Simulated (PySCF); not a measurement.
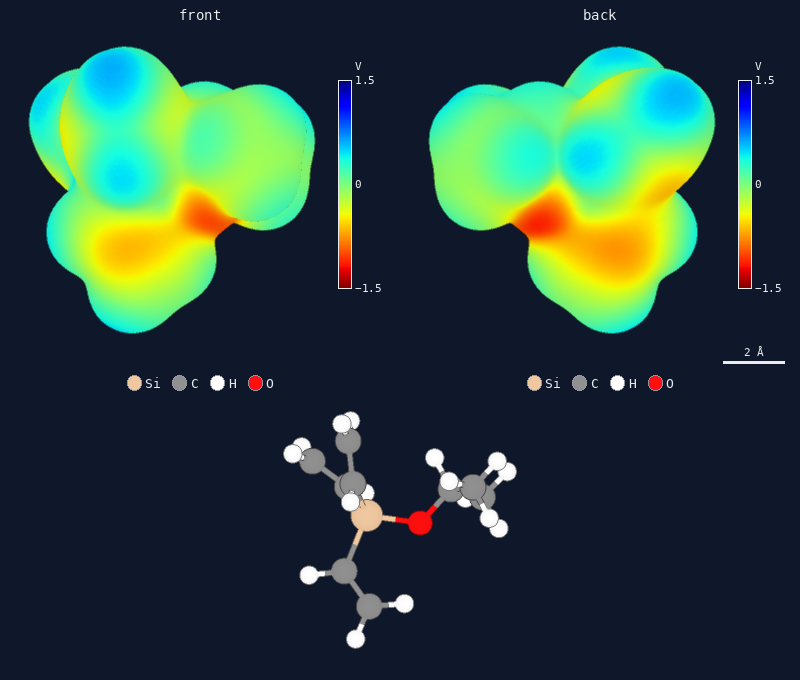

Figure. C9H16OSi (Si(vinyl)3(OiPr)). The electrostatic potential painted on the density surface at 0.001 e/bohr³, seen from the front and from behind; the colour scale runs from red (negative) to blue (positive). The bare structure is drawn below in the same view.

Geometry: PBE0-D3(BJ)/def2-SVP.

These are results of PBE0/pcSseg-1, SCF density, gas phase, non-relativistic in PySCF 2.14.0, not measurements.

```json
{"atom": "Si", "x (Å)": "0.4126", "y (Å)": "0.8590", "z (Å)": "-0.2660"}
{"atom": "C", "x (Å)": "0.2889", "y (Å)": "1.4012", "z (Å)": "1.5251"}
{"atom": "C", "x (Å)": "0.9726", "y (Å)": "0.8606", "z (Å)": "2.5419"}
{"atom": "H", "x (Å)": "-0.4473", "y (Å)": "2.1818", "z (Å)": "1.7627"}
{"atom": "H", "x (Å)": "1.7156", "y (Å)": "0.0714", "z (Å)": "2.3806"}
{"atom": "H", "x (Å)": "0.8225", "y (Å)": "1.1764", "z (Å)": "3.5809"}
{"atom": "C", "x (Å)": "2.1004", "y (Å)": "0.1270", "z (Å)": "-0.6182"}
{"atom": "C", "x (Å)": "3.2461", "y (Å)": "0.4755", "z (Å)": "-0.0195"}
{"atom": "H", "x (Å)": "2.1530", "y (Å)": "-0.6094", "z (Å)": "-1.4329"}
{"atom": "H", "x (Å)": "3.2736", "y (Å)": "1.2132", "z (Å)": "0.7904"}
{"atom": "H", "x (Å)": "4.2116", "y (Å)": "0.0484", "z (Å)": "-0.3145"}
{"atom": "C", "x (Å)": "0.0451", "y (Å)": "2.2762", "z (Å)": "-1.4152"}
{"atom": "C", "x (Å)": "-1.0143", "y (Å)": "2.2891", "z (Å)": "-2.2325"}
{"atom": "H", "x (Å)": "0.7309", "y (Å)": "3.1341", "z (Å)": "-1.4258"}
{"atom": "H", "x (Å)": "-1.7150", "y (Å)": "1.4475", "z (Å)": "-2.2559"}
{"atom": "H", "x (Å)": "-1.2222", "y (Å)": "3.1277", "z (Å)": "-2.9070"}
{"atom": "O", "x (Å)": "-0.7691", "y (Å)": "-0.2717", "z (Å)": "-0.6169"}
{"atom": "C", "x (Å)": "-0.9430", "y (Å)": "-1.4904", "z (Å)": "0.0817"}
{"atom": "C", "x (Å)": "-1.0878", "y (Å)": "-2.6054", "z (Å)": "-0.9371"}
{"atom": "C", "x (Å)": "-2.1448", "y (Å)": "-1.3763", "z (Å)": "1.0023"}
{"atom": "H", "x (Å)": "-0.0467", "y (Å)": "-1.6993", "z (Å)": "0.7014"}
{"atom": "H", "x (Å)": "-1.9616", "y (Å)": "-2.4148", "z (Å)": "-1.5794"}
{"atom": "H", "x (Å)": "-1.2212", "y (Å)": "-3.5803", "z (Å)": "-0.4442"}
{"atom": "H", "x (Å)": "-0.1975", "y (Å)": "-2.6578", "z (Å)": "-1.5808"}
{"atom": "H", "x (Å)": "-1.9984", "y (Å)": "-0.5610", "z (Å)": "1.7257"}
{"atom": "H", "x (Å)": "-3.0491", "y (Å)": "-1.1575", "z (Å)": "0.4132"}
{"atom": "H", "x (Å)": "-2.3073", "y (Å)": "-2.3110", "z (Å)": "1.5605"}
```

**Which sites attract a positive test charge, and which a negative one?**

A positive charge is drawn to the negative regions and a negative charge to the positive ones. The most negative region (about −1.1 V) lies over O17, the most positive (about +0.6 V) over H6 and H11. O17 is a likely acceptor of a hydrogen bond.

**How polar is the molecule by this calculation?**

Its dipole moment is 1.20 D.

The PBE0/pcSseg-1 NMR shielding run behind this (27 atoms in its input) needed 42 s on 2 threads of AMD EPYC 9R45, with a peak memory of 2.2 GiB. The host was shared, so the time is rough.
